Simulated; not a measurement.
# Ge₂O: what the fields show

Input file:

```
crystal:
  periodic: [false, false, false]
  atoms:
    - {symbol: Ge, position_ang: [0.237523, 0.879239, 0.954607]}
    - {symbol: Ge, position_ang: [0.648603, -0.770237, -0.852525]}
    - {symbol: O, position_ang: [-0.886126, -0.109002, -0.102083]}
basis:
  gaussian: {orbitals: def2-TZVP, initial_orbitals: start.molden}
hamiltonian: {xc: pbe0, dispersion: d4}
output: {orbitals: {seedname: orbitals}}
```

Run with:

```sh
dft run in.yaml --threads 4 --pin off --events-out ev --progress --plain --max-ram 3916MiB
```

Geometry: r2SCAN-D4/def2-TZVP.

The calculation used an electronic-structure code, RKS PBE0-D4/def2-TZVP.

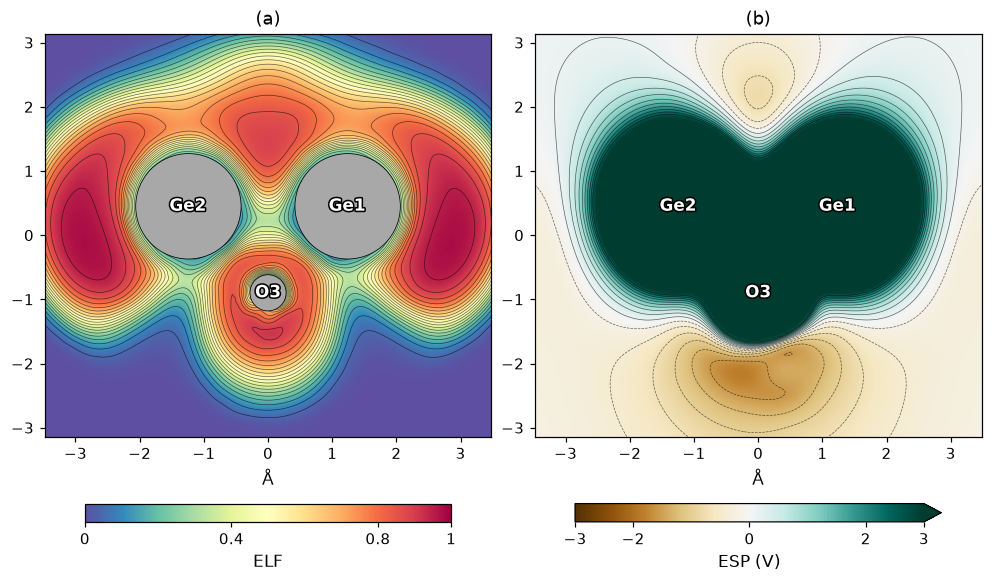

Figure 1. (a) ELF; (b) molecular electrostatic potential on the molecular plane. Grey discs cover the atomic cores in the ELF map.

Read the bonding off the picture.

Answer.
- Atoms in the plane: Ge and O.
- Ge–O (1.83 Å): the ELF peaks at about 0.85 in the valence shell of O, 0.6 Å from its nucleus, and is about 0.30 at the midpoint.
- Ge–Ge (2.48 Å): the ELF is about 0.45 at the midpoint.
- The ELF also peaks beside O3, away from the bonds: lone-pair regions.
- In this plane, outside the dense part of the molecule, the potential is most negative (−1.8 V) near O3.

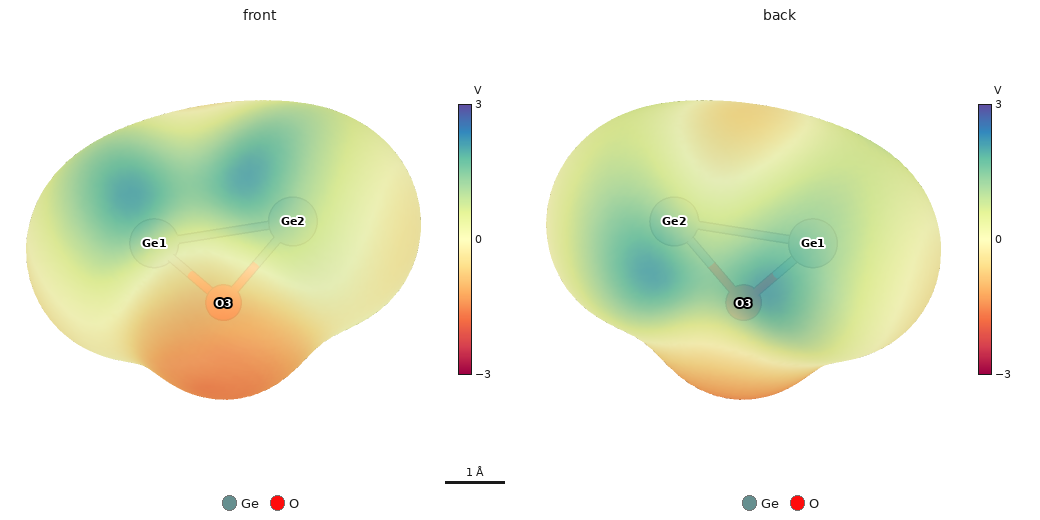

Figure 2. The molecular electrostatic potential painted on the density surface at 0.002 e/bohr³, seen from the front and from behind; the colour scale runs from red (negative) to blue (positive).

Describe the electrostatic potential map.

Answer. The most negative region (about −1.6 V) lies over O3, the most positive (about +2.0 V) over Ge1 and Ge2. O3 is a likely acceptor of a hydrogen bond.

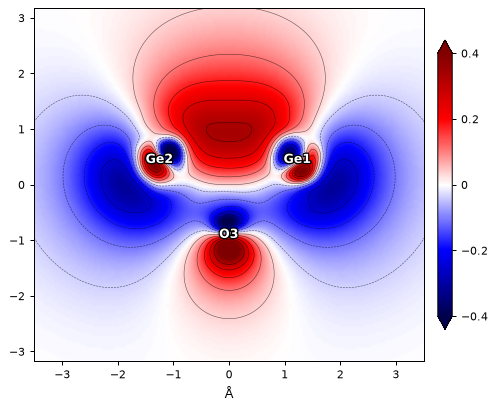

Figure 3. The HOMO on the molecular plane (values in Å⁻³ᐟ²; the overall sign is arbitrary).

What is the character of this orbital?

Answer. It lies mainly on Ge1 (about 45 %), Ge2 (about 45 %) and O3 (about 10 %); it is symmetric in the molecular plane (an in-plane orbital: σ, lone-pair or in-plane π type). Its energy is −5.27 eV.

Cost: the PBE0-D4/def2-TZVP single point behind this (3 atoms in its input) took 3.2 s on 4 threads of Arm Neoverse N1. The host was shared, and the program was a development build.
